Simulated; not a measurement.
# BeCl2 (model cell, started as fluorite): a soft mode frozen in, part 2 of 3

Wanted: the energy along a soft mode of BeCl2 (model cell, started as fluorite) and the structure at the end.

DFT PBEsol, scalar-relativistic, plane waves, PAW; PAW set soft_1.

So far, highest frequency on the path or at a solved wavevector (cm⁻¹): step 2 (response at finite wavevector) 383. Also lowest frequency on the path (cm⁻¹): step 2 -334.

The structure was built from a prototype and need not be the compound's stable phase.

## 5. Energy along the mode, all amplitudes (two of the runs are shown above)

An imaginary frequency means negative curvature, so the energy should fall and then rise again as anharmonic terms take over.

Numbers from this step:

```
depth at the lowest point sampled  : 166.2 meV/atom
largest atomic shift at that point : 0.6 Å
```

Table of energy from the parent by largest atomic shift:

| largest atomic shift (Å) | energy from the parent (meV/atom) |
| --- | --- |
| 0.000 | 0 |
| 0.040 | -1.03 |
| 0.080 | -4.09 |
| 0.140 | -12.4 |
| 0.220 | -29.8 |
| 0.320 | -60.2 |
| 0.450 | -109 |
| 0.600 | -166 |

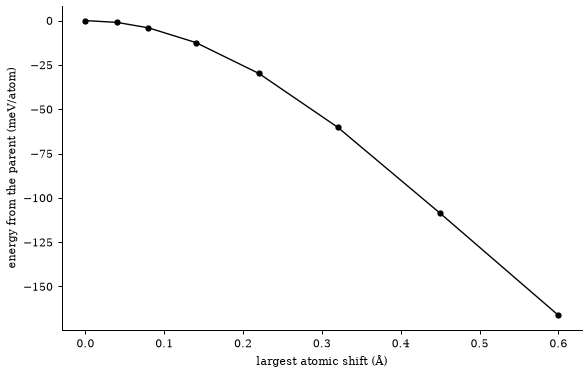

Energy from the parent, plotted against largest atomic shift.

Displacement at unit largest shift by atom:

| atom | x (Å) | y (Å) | z (Å) | size |
| --- | --- | --- | --- | --- |
| Be1 | 0.00 | -0.86 | -0.50 | 1.00 |
| Be2 | 0.00 | 0.86 | 0.50 | 1.00 |
| Cl3 | 0.00 | 0.04 | 0.06 | 0.07 |
| Cl4 | 0.00 | -0.04 | -0.06 | 0.07 |
| Cl5 | 0.00 | 0.04 | 0.06 | 0.07 |
| Cl6 | 0.00 | -0.04 | -0.06 | 0.07 |

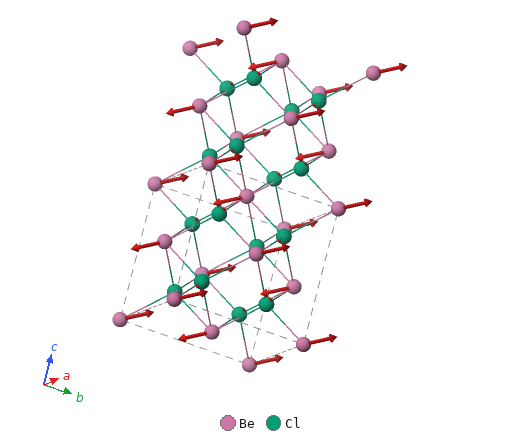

Displacement at unit largest shift as arrows, the longest 1.00 Å. 1×1×2 conventional cells are drawn. Some periodic images of atoms are drawn too.

The lowest of the steps tried is the last one, at 0.6 Å, 166 meV/atom below the parent; the bottom of the well need not coincide with a step.

## 6. Relaxation from the frozen mode

Starting from the lowest point found, all atoms and the cell are let go, so that strain and other modes of the same symmetry can join in.

File input.yaml:

```yaml
crystal:
  lattice:
    - [0.0, -2.960324773, -2.960324773]
    - [0.0, 2.960324773, -2.960324773]
    - [5.920649546, 0.0, 0.0]
  atoms:
    - { symbol: Be, position: [0.638518823, 0.463227442, 0.5] }
    - { symbol: Be, position: [-0.138518823, 0.036772558, 0.0] }
    - { symbol: Cl, position: [-0.0102985809, 0.4972660383, 0.75] }
    - { symbol: Cl, position: [0.5102985809, 0.0027339617, 0.25] }
    - { symbol: Cl, position: [-0.0102985809, 0.4972660383, 0.25] }
    - { symbol: Cl, position: [0.5102985809, 0.0027339617, 0.75] }
kpoints:
  mp_grid: { grid: [6, 6, 4] }
hamiltonian:
  xc: pbesol
  pseudopotentials: { kind: paw, paw: { folder: soft_1 }, xc_functional: pbe }
scf:
  occupations: { method: fixed }
output:
  forces: true
  stress: true
  eigenvalues: true
relax:
  adjacent_minimum: "off"
  f_tol: 0.002
  max_steps: 120
  cell: { stress_tol: 0.03 }
```

Run with:

```
dft run input.yaml --threads 4 --pin off --max-ram 10240MiB --backend cpu --events-out ev --progress --plain --runs-dir out
```

Numbers of over 12 decimals in the logs are rounded to 6 here.

The program printed:

```text
[...]
Crystal: 6 atoms, lattice volume = 103.771 Å³
Basis set: ecut = 420 eV, 1963 PW (Γ), exchange–correlation on 60×60×80 points (8 copies of the dense FFT grid, shifted against one another)
Bands: 22, of which v1, the nominal top of the filled ones, is band 16 counted from 1 (15 counted from 0)
Symmetry: 4 space group operations
[...]
k-points: 60 of 144
[...]
SCF iter   1: F=—  HF=-4427.775974 eV  |F-HF|=—  |Δ(HF+E_count)|=         —  Δρ=3.24e-2  dr2=1.55e0  ethr=3.10e-3  ⟨swp⟩=5.8  Hψ=7002  notcnv=0  defer=233
[...]
SCF iter   8: F=-4427.306796 eV  HF=-4427.306796 eV  |F-HF|=5.94e-10  |Δ(HF+E_count)|=   4.37e-8  Δρ=1.42e-6  dr2=2.62e-9  ethr=3.13e-10  ⟨swp⟩=12.4  Hψ=8122  notcnv=0
SCF 1 converged in 8 iterations: F = -4427.306796 eV  dr2 = 2.62e-9
[...]
relax step   1: F+E_penalty+E_count = -4427.30679568 eV  Δ(F+E_penalty+E_count) = +0.000e0 eV  max|allowed force component| = 1.037e0 eV/Å  Δτ_max = 0.0000 Å  P = +4.723 GPa  Ω = 103.771 Å³  (8 SCF iters, dr2 threshold 1.00e-7 eV, accepted)
Crystal: 6 atoms, lattice volume = 112.278 Å³
Basis set: ecut = 420 eV, 2191 PW (Γ), exchange–correlation on 60×60×80 points (8 copies of the dense FFT grid, shifted against one another)
[...]
iter 1 solved again at ethr=1.11e-4 eV; its pass at ethr=3.10e-3 eV (dr2=3.54e-2 eV) is discarded
[...]
SCF iter   6: F=-4427.901908 eV  HF=-4427.901908 eV  |F-HF|=1.23e-7  |Δ(HF+E_count)|=   7.60e-6  Δρ=1.61e-5  dr2=3.81e-7  ethr=1.87e-9  ⟨swp⟩=12.7  Hψ=9270  notcnv=0
SCF 2 converged in 6 iterations: F = -4427.901908 eV  dr2 = 3.81e-7
[...]
relax step   2: F+E_penalty+E_count = -4427.90190803 eV  Δ(F+E_penalty+E_count) = -5.951e-1 eV  max|allowed force component| = 1.332e0 eV/Å  Δτ_max = 0.1539 Å  P = +1.058 GPa  Ω = 112.278 Å³  energy of the carried Pulay correction = -4.068e-4 eV  (6 SCF iters, dr2 threshold 6.00e-7 eV, accepted)
Crystal: 6 atoms, lattice volume = 117.754 Å³
Basis set: ecut = 420 eV, 2313 PW (Γ), exchange–correlation on 60×60×80 points (8 copies of the dense FFT grid, shifted against one another)
[...]
SCF iter   6: F=-4428.547257 eV  HF=-4428.547257 eV  |F-HF|=6.48e-8  |Δ(HF+E_count)|=   5.44e-7  Δρ=9.35e-6  dr2=1.37e-7  ethr=1.87e-9  ⟨swp⟩=13.0  Hψ=9223  notcnv=0
SCF 3 converged in 6 iterations: F = -4428.547257 eV  dr2 = 1.37e-7
[...]
relax step   3: F+E_penalty+E_count = -4428.54725696 eV  Δ(F+E_penalty+E_count) = -6.453e-1 eV  max|allowed force component| = 1.338e0 eV/Å  Δτ_max = 0.1949 Å  P = +0.478 GPa  Ω = 117.754 Å³  energy of the carried Pulay correction = -6.522e-4 eV  (6 SCF iters, dr2 threshold 6.00e-7 eV, accepted)
[... from here on, the SCF cycles and remarks between the steps are left out ...]
relax step   4: F+E_penalty+E_count = -4429.13998434 eV  Δ(F+E_penalty+E_count) = -5.927e-1 eV  max|allowed force component| = 1.080e0 eV/Å  Δτ_max = 0.1956 Å  P = +0.374 GPa  Ω = 122.413 Å³  energy of the carried Pulay correction = -8.518e-4 eV  (6 SCF iters, dr2 threshold 6.00e-7 eV, accepted)
relax step   5: F+E_penalty+E_count = -4429.69150752 eV  Δ(F+E_penalty+E_count) = -5.515e-1 eV  max|allowed force component| = 7.171e-1 eV/Å  Δτ_max = 0.2000 Å  P = +0.964 GPa  Ω = 126.016 Å³  energy of the carried Pulay correction = -1.001e-3 eV  (6 SCF iters, dr2 threshold 6.00e-7 eV, accepted)
relax step   6: F+E_penalty+E_count = -4430.12240412 eV  Δ(F+E_penalty+E_count) = -4.309e-1 eV  max|allowed force component| = 3.950e-1 eV/Å  Δτ_max = 0.1821 Å  P = +0.511 GPa  Ω = 134.366 Å³  energy of the carried Pulay correction = -1.328e-3 eV  (6 SCF iters, dr2 threshold 6.00e-7 eV, accepted)
relax step   7: F+E_penalty+E_count = -4430.30832368 eV  Δ(F+E_penalty+E_count) = -1.859e-1 eV  max|allowed force component| = 1.342e-1 eV/Å  Δτ_max = 0.1949 Å  P = +1.120 GPa  Ω = 141.592 Å³  energy of the carried Pulay correction = -1.595e-3 eV  (6 SCF iters, dr2 threshold 6.00e-7 eV, accepted)
relax step   8: F+E_penalty+E_count = -4430.35648308 eV  Δ(F+E_penalty+E_count) = -4.816e-2 eV  max|allowed force component| = 3.912e-2 eV/Å  Δτ_max = 0.0263 Å  P = +0.263 GPa  Ω = 151.722 Å³  energy of the carried Pulay correction = -1.943e-3 eV  (6 SCF iters, dr2 threshold 6.00e-7 eV, accepted)
relax step   9: F+E_penalty+E_count = -4430.36680606 eV  Δ(F+E_penalty+E_count) = -1.032e-2 eV  max|allowed force component| = 2.096e-3 eV/Å  Δτ_max = 0.0135 Å  P = +0.009 GPa  Ω = 159.558 Å³  energy of the carried Pulay correction = -2.194e-3 eV  (5 SCF iters, dr2 threshold 6.00e-7 eV, accepted)
relax step  10: F+E_penalty+E_count = -4430.36685818 eV  Δ(F+E_penalty+E_count) = -5.211e-5 eV  max|allowed force component| = 3.705e-3 eV/Å  Δτ_max = 0.0031 Å  P = -0.002 GPa  Ω = 159.407 Å³  energy of the carried Pulay correction = -2.190e-3 eV  (5 SCF iters, dr2 threshold 9.75e-9 eV, accepted)
relax step  11: F+E_penalty+E_count = -4430.36706082 eV  Δ(F+E_penalty+E_count) = -2.026e-4 eV  max|allowed force component| = 1.648e-3 eV/Å  Δτ_max = 0.0011 Å  P = +0.001 GPa  Ω = 159.297 Å³  energy of the carried Pulay correction = -2.186e-3 eV  (6 SCF iters, dr2 threshold 5.78e-9 eV, accepted)
relax step  12: F+E_penalty+E_count = -4430.36736557 eV  Δ(F+E_penalty+E_count) = -3.047e-4 eV  max|allowed force component| = 1.081e-2 eV/Å  Δτ_max = 0.0052 Å  P = -0.001 GPa  Ω = 159.010 Å³  energy of the carried Pulay correction = -2.177e-3 eV  (8 SCF iters, accepted)
relax step  13: F+E_penalty+E_count = -4430.36740788 eV  Δ(F+E_penalty+E_count) = -4.232e-5 eV  max|allowed force component| = 6.824e-3 eV/Å  Δτ_max = 0.0057 Å  P = -0.021 GPa  Ω = 159.529 Å³  energy of the carried Pulay correction = -2.194e-3 eV  (6 SCF iters, dr2 threshold 7.30e-9 eV, accepted)
relax step  14: F+E_penalty+E_count = -4430.36745664 eV  Δ(F+E_penalty+E_count) = -4.875e-5 eV  max|allowed force component| = 3.896e-3 eV/Å  Δτ_max = 0.0023 Å  P = -0.004 GPa  Ω = 159.649 Å³  energy of the carried Pulay correction = -2.197e-3 eV  (5 SCF iters, dr2 threshold 2.50e-8 eV, accepted)
relax step  15: F+E_penalty+E_count = -4430.36746083 eV  Δ(F+E_penalty+E_count) = -4.191e-6 eV  max|allowed force component| = 1.843e-3 eV/Å  Δτ_max = 0.0016 Å  P = +0.007 GPa  Ω = 159.646 Å³  energy of the carried Pulay correction = -2.197e-3 eV  (6 SCF iters, dr2 threshold 9.49e-10 eV, accepted)
[...]
relax step  30: F+E_penalty+E_count = -4430.40071519 eV  Δ(F+E_penalty+E_count) = -2.463e-3 eV  max|allowed force component| = 1.838e-3 eV/Å  Δτ_max = 0.0190 Å  P = -0.021 GPa  Ω = 163.464 Å³  energy of the carried Pulay correction = -1.138e-4 eV  (9 SCF iters, accepted)
relax step  31: F+E_penalty+E_count = -4430.40104389 eV  Δ(F+E_penalty+E_count) = -3.287e-4 eV  max|allowed force component| = 3.792e-3 eV/Å  Δτ_max = 0.0011 Å  P = -0.006 GPa  Ω = 162.055 Å³  energy of the carried Pulay correction = -6.731e-5 eV  (6 SCF iters, dr2 threshold 5.19e-9 eV, accepted)
relax step  32: F+E_penalty+E_count = -4430.40096666 eV  Δ(F+E_penalty+E_count) = +7.723e-5 eV  max|allowed force component| = 2.122e-2 eV/Å  Δτ_max = 0.0072 Å  P = -0.048 GPa  Ω = 158.348 Å³  energy of the carried Pulay correction = +4.503e-5 eV  (7 SCF iters, dr2 threshold 8.99e-10 eV, rejected (line search))
relax step  33: F+E_penalty+E_count = -4430.40141896 eV  Δ(F+E_penalty+E_count) = -3.751e-4 eV  max|allowed force component| = 8.306e-3 eV/Å  Δτ_max = 0.0140 Å  P = +0.025 GPa  Ω = 159.492 Å³  energy of the carried Pulay correction = +1.103e-5 eV  (8 SCF iters, accepted)
relax step  34: F+E_penalty+E_count = -4430.40150272 eV  Δ(F+E_penalty+E_count) = -8.375e-5 eV  max|allowed force component| = 4.646e-3 eV/Å  Δτ_max = 0.0057 Å  P = +0.003 GPa  Ω = 158.903 Å³  energy of the carried Pulay correction = +2.829e-5 eV  (6 SCF iters, dr2 threshold 9.10e-9 eV, accepted)
relax step  35: F+E_penalty+E_count = -4430.40149800 eV  Δ(F+E_penalty+E_count) = +4.715e-6 eV  max|allowed force component| = 4.742e-3 eV/Å  Δτ_max = 0.0029 Å  P = -0.000 GPa  Ω = 159.130 Å³  energy of the carried Pulay correction = +2.180e-5 eV  (7 SCF iters, dr2 threshold 1.35e-9 eV, accepted)
relax step  36: F+E_penalty+E_count = -4430.40151250 eV  Δ(F+E_penalty+E_count) = -1.450e-5 eV  max|allowed force component| = 1.289e-3 eV/Å  Δτ_max = 0.0004 Å  P = +0.006 GPa  Ω = 159.208 Å³  energy of the carried Pulay correction = +1.959e-5 eV  (5 SCF iters, dr2 threshold 3.79e-9 eV, accepted)
relax step  37: F+E_penalty+E_count = -4430.40365627 eV  Δ(F+E_penalty+E_count) = -2.144e-3 eV  max|allowed force component| = 1.284e-3 eV/Å  Δτ_max = 0.0000 Å  P = +0.017 GPa  Ω = 159.208 Å³  stress off target by 4.60e-2 GPa  SCF on the basis re-selected at this cell (its energy is not comparable with the rows above)  (6 SCF iters)
relax step  38: F+E_penalty+E_count = -4430.40391376 eV  Δ(F+E_penalty+E_count) = -2.575e-4 eV  max|allowed force component| = 8.297e-3 eV/Å  Δτ_max = 0.0069 Å  P = +0.024 GPa  Ω = 159.720 Å³  energy of the carried Pulay correction = -1.373e-5 eV  (6 SCF iters, dr2 threshold 5.29e-9 eV, accepted)
relax step  39: F+E_penalty+E_count = -4430.40398840 eV  Δ(F+E_penalty+E_count) = -7.464e-5 eV  max|allowed force component| = 6.494e-3 eV/Å  Δτ_max = 0.0061 Å  P = -0.004 GPa  Ω = 160.375 Å³  energy of the carried Pulay correction = -3.244e-5 eV  (5 SCF iters, dr2 threshold 4.92e-9 eV, accepted)
relax step  40: F+E_penalty+E_count = -4430.40401249 eV  Δ(F+E_penalty+E_count) = -2.409e-5 eV  max|allowed force component| = 3.432e-3 eV/Å  Δτ_max = 0.0037 Å  P = +0.005 GPa  Ω = 161.048 Å³  energy of the carried Pulay correction = -5.189e-5 eV  (6 SCF iters, dr2 threshold 2.64e-9 eV, accepted)
relax step  41: F+E_penalty+E_count = -4430.40401545 eV  Δ(F+E_penalty+E_count) = -2.962e-6 eV  max|allowed force component| = 2.342e-3 eV/Å  Δτ_max = 0.0020 Å  P = +0.002 GPa  Ω = 161.489 Å³  energy of the carried Pulay correction = -6.482e-5 eV  (5 SCF iters, dr2 threshold 7.36e-10 eV, accepted)
relax step  42: F+E_penalty+E_count = -4430.40401895 eV  Δ(F+E_penalty+E_count) = -3.494e-6 eV  max|allowed force component| = 1.786e-3 eV/Å  Δτ_max = 0.0017 Å  P = -0.005 GPa  Ω = 161.650 Å³  energy of the carried Pulay correction = -6.959e-5 eV  (6 SCF iters, dr2 threshold 3.43e-10 eV, accepted)
relax step  43: F+E_penalty+E_count = -4430.40402703 eV  Δ(F+E_penalty+E_count) = -8.082e-6 eV  max|allowed force component| = 2.157e-3 eV/Å  Δτ_max = 0.0023 Å  P = +0.002 GPa  Ω = 161.667 Å³  energy of the carried Pulay correction = -7.006e-5 eV  (6 SCF iters, accepted)
relax step  44: F+E_penalty+E_count = -4430.40403969 eV  Δ(F+E_penalty+E_count) = -1.266e-5 eV  max|allowed force component| = 1.438e-3 eV/Å  Δτ_max = 0.0050 Å  P = +0.001 GPa  Ω = 161.614 Å³  energy of the carried Pulay correction = -6.837e-5 eV  (6 SCF iters, dr2 threshold 2.91e-10 eV, accepted)
relax step  45: F+E_penalty+E_count = -4430.40404758 eV  Δ(F+E_penalty+E_count) = -7.891e-6 eV  max|allowed force component| = 2.603e-3 eV/Å  Δτ_max = 0.0025 Å  P = +0.002 GPa  Ω = 161.577 Å³  energy of the carried Pulay correction = -6.711e-5 eV  (7 SCF iters, accepted)
relax step  46: F+E_penalty+E_count = -4430.40405492 eV  Δ(F+E_penalty+E_count) = -7.335e-6 eV  max|allowed force component| = 1.496e-3 eV/Å  Δτ_max = 0.0005 Å  P = +0.002 GPa  Ω = 161.543 Å³  energy of the carried Pulay correction = -6.593e-5 eV  (5 SCF iters, dr2 threshold 4.23e-10 eV, accepted)
[...]
SCF iter   5: F=-4430.404134 eV  HF=-4430.404134 eV  |F-HF|=2.82e-11  |Δ(HF+E_count)|=  2.96e-10  Δρ=8.57e-8  dr2=1.32e-11  ethr=1.00e-12  ⟨swp⟩=16.3  Hψ=12157  notcnv=0
SCF 47 converged in 5 iterations: F = -4430.404134 eV  dr2 = 1.32e-11
relax step  47: F+E_penalty+E_count = -4430.40413354 eV  Δ(F+E_penalty+E_count) = -7.862e-5 eV  max|allowed force component| = 1.492e-3 eV/Å  Δτ_max = 0.0000 Å  P = +0.003 GPa  Ω = 161.543 Å³  stress off target by 1.24e-2 GPa  SCF on the basis re-selected at this cell (its energy is not comparable with the rows above)  (5 SCF iters)
[...]
SCF converged after 5 iterations
Free energy (F): -4430.404134 eV
[...]
Internal energy: -4430.404134 eV  (E = F + TS)
E sigma→0 (E₀):  -4430.404134 eV
Fermi energy:    -0.197791 eV
[...]
--- Forces (eV/Å), atoms counted from 1 ---
  atom   1  Be     0.00000000    -0.00022914     0.00121642
  atom   2  Be     0.00000000     0.00022914    -0.00121642
  atom   3  Cl    -0.00016909     0.00046613    -0.00149237
  atom   4  Cl    -0.00016909    -0.00046613     0.00149237
  atom   5  Cl     0.00016909     0.00046613    -0.00149237
  atom   6  Cl     0.00016909    -0.00046613     0.00149237
  max |Σ_I F_I| component: 2.17e-19 eV/Å
--- Stress (GPa, compression-positive) ---
       -0.000559       0.000000       0.000000
        0.000000      -0.000780      -0.005546
        0.000000      -0.005543       0.010097
  P = ⅓ Tr σ = 0.0029 GPa (0.029 kbar)
--- Band table (eV; the first three rows and the last of 60) ---
  k-point 0: bands = [... 12 lower, -1.2366, -1.1633, -0.4937, -0.1978, 4.5386, 5.0193, 5.3357, 5.4157, ... 2 higher]
  k-point 1: bands = [... 12 lower, -1.4334, -1.3054, -0.8928, -0.6378, 5.0040, 5.1427, 5.4295, 5.7547, ... 2 higher]
  k-point 2: bands = [... 12 lower, -1.6164, -1.6164, -0.9377, -0.9377, 5.3806, 5.3806, 5.9068, 5.9068, ... 2 higher]
  k-point 59: bands = [... 12 lower, -1.2802, -1.2802, -1.0097, -1.0097, 5.2151, 5.2151, 6.4185, 6.4185, ... 2 higher]
--- Relaxed structure (44 steps of the walk, 42 accepted, 3 SCFs on fresh bases) ---
  F+E_penalty+E_count = -4430.40413354 eV   max|allowed force component| = 1.492e-3 eV/Å   (the final SCF, on the basis selected at the relaxed cell)
  cell:  # Å, volume = 161.5428 Å³
    - [0.0, -3.260431, -2.807053]
    - [0.0, 4.640244, -4.186866]
    - [6.055646, 0.0, 0.0]
  atoms:
    - { symbol: Be, position: [0.750065, 0.250064, 0.5] }
    - { symbol: Be, position: [-0.250065, 0.249936, 0] }
    - { symbol: Cl, position: [-0.049001, 0.454538, 0.750013] }
    - { symbol: Cl, position: [0.549001, 0.045462, 0.250013] }
    - { symbol: Cl, position: [-0.049001, 0.454538, 0.249987] }
    - { symbol: Cl, position: [0.549001, 0.045462, 0.749987] }
```

The job ended after 2.1 min (4 threads of Intel Xeon Platinum 8488C (Sapphire Rapids), shared host; peak memory 0.68 GiB).

Step by step (22 of 47):

| step | energy less that of the first step (eV) | largest force component (eV/Å) | pressure (GPa) | volume (Å³) |
| --- | --- | --- | --- | --- |
| 1 | 0.0000 | 1.0374 | 4.72 | 103.77 |
| 3 | -1.2405 | 1.3379 | 0.48 | 117.75 |
| 5 | -2.3847 | 0.7171 | 0.96 | 126.02 |
| 8 | -3.0497 | 0.0391 | 0.26 | 151.72 |
| 10 | -3.0601 | 0.0037 | 0.00 | 159.41 |
| 12 | -3.0606 | 0.0108 | 0.00 | 159.01 |
| 14 | -3.0607 | 0.0039 | 0.00 | 159.65 |
| 16* | -3.0808 | 0.0040 | 0.13 | 159.65 |
| 19 | -3.0881 | 0.0010 | 0.01 | 170.51 |
| 21 | -3.0883 | 0.0034 | 0.00 | 173.22 |
| 23 | -3.0883 | 0.0043 | -0.02 | 173.56 |
| 25 | -3.0886 | 0.0174 | -0.04 | 173.11 |
| 27 | -3.0900 | 0.0596 | -0.14 | 169.62 |
| 29 | -3.0858 | 0.1704 | 0.57 | 160.91 |
| 32 | -3.0942 | 0.0212 | -0.05 | 158.35 |
| 34 | -3.0947 | 0.0046 | 0.00 | 158.90 |
| 36 | -3.0947 | 0.0013 | 0.01 | 159.21 |
| 38 | -3.0971 | 0.0083 | 0.02 | 159.72 |
| 40 | -3.0972 | 0.0034 | 0.01 | 161.05 |
| 43 | -3.0972 | 0.0022 | 0.00 | 161.67 |
| 45 | -3.0973 | 0.0026 | 0.00 | 161.58 |
| 47* | -3.0973 | 0.0015 | 0.00 | 161.54 |

Relaxation steps marked * repeat the geometry before them on a plane-wave basis chosen anew for their cell, so energy and pressure can jump there. Other such steps can lie between the rows shown. Relaxation steps 29, 32 were tried and not accepted.

The run keeps the 4 symmetry operations that it works with, so distortions that break them were not tested.

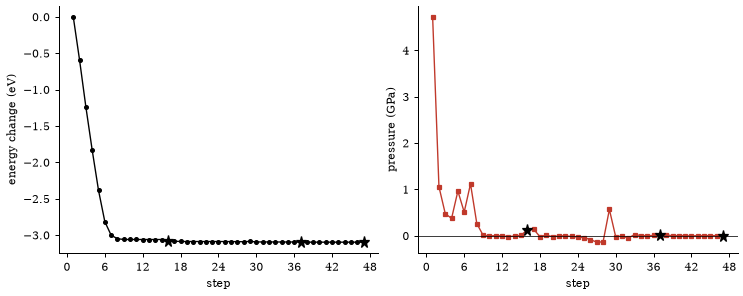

Energy and pressure along the relaxation. Stars mark steps on a basis chosen anew.

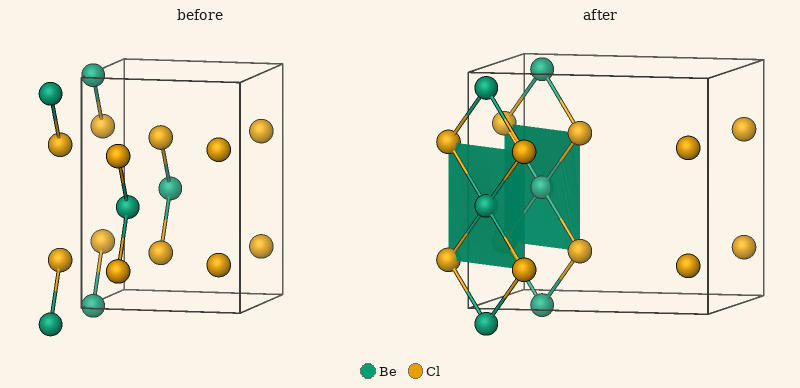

Before and after, at one scale. Bonds to atoms that aren't drawn are left out.

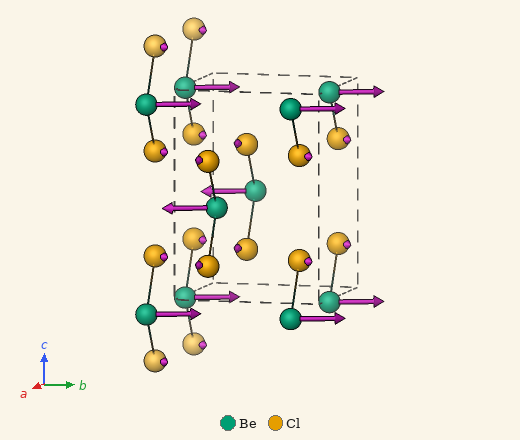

Displacements in the relaxation, scaled, measured against the changing cell; the longest in the cell stands for 1.47 Å. 2×1×1 cells are drawn. Some periodic images of atoms are drawn too.

| cell as run | before | after | change |
| --- | --- | --- | --- |
| a (Å) | 4.187 | 4.302 | +2.8 % |
| b (Å) | 4.187 | 6.250 | +49.3 % |
| c (Å) | 5.921 | 6.056 | +2.3 % |
| γ (°) | 90.00 | 97.21 | +8.0 % |
| volume (Å³/atom) | 17.30 | 26.92 | +55.7 % |

The atoms that moved most (Å, as changes of fractional coordinates times the final cell):

| atom | dx | dy | dz | length |
| --- | --- | --- | --- | --- |
| Be1 | 0.000 | -1.353 | 0.579 | 1.472 |
| Be2 | 0.000 | 1.353 | -0.579 | 1.472 |
| Cl6 | 0.000 | 0.072 | -0.288 | 0.296 |
| Cl4 | 0.000 | 0.072 | -0.288 | 0.296 |
| Cl5 | 0.000 | -0.072 | 0.288 | 0.296 |
| Cl3 | 0.000 | -0.072 | 0.288 | 0.296 |

Final coordinates:

```cif
data_structure
_symmetry_space_group_name_H-M 'P 1'
_symmetry_Int_Tables_number 1
_cell_length_a 4.3023
_cell_length_b 6.2499
_cell_length_c 6.0556
_cell_angle_alpha 90.000
_cell_angle_beta 90.000
_cell_angle_gamma 97.214
_cell_volume 161.54
loop_
_atom_site_label
_atom_site_type_symbol
_atom_site_fract_x
_atom_site_fract_y
_atom_site_fract_z
_atom_site_occupancy
Be1 Be 0.75006 0.25006 0.50000 1
Be2 Be 0.74994 0.24994 0.00000 1
Cl3 Cl 0.95100 0.45454 0.75001 1
Cl4 Cl 0.54900 0.04546 0.25001 1
Cl5 Cl 0.95100 0.45454 0.24999 1
Cl6 Cl 0.54900 0.04546 0.74999 1
```

Numbers from this step:

```
pressure          : 0.002919 GPa
gap on the k-mesh : 3.953 eV
volume per atom   : 26.92 Å³
```

The distorted start has space group P2_1/m; the relaxation ends in P2/m.

(Part 2 of 3 ends here.)

[Logs are printed without paths, hosts, clocks, repeated set-up lines and the standing remarks that a program may print on its own settings, such as how far it seeks lower states.]

[Hosts, paths, dates, database ids (printed as entryN), source tags and the programs' standing remarks are cut or masked in the printed files.]
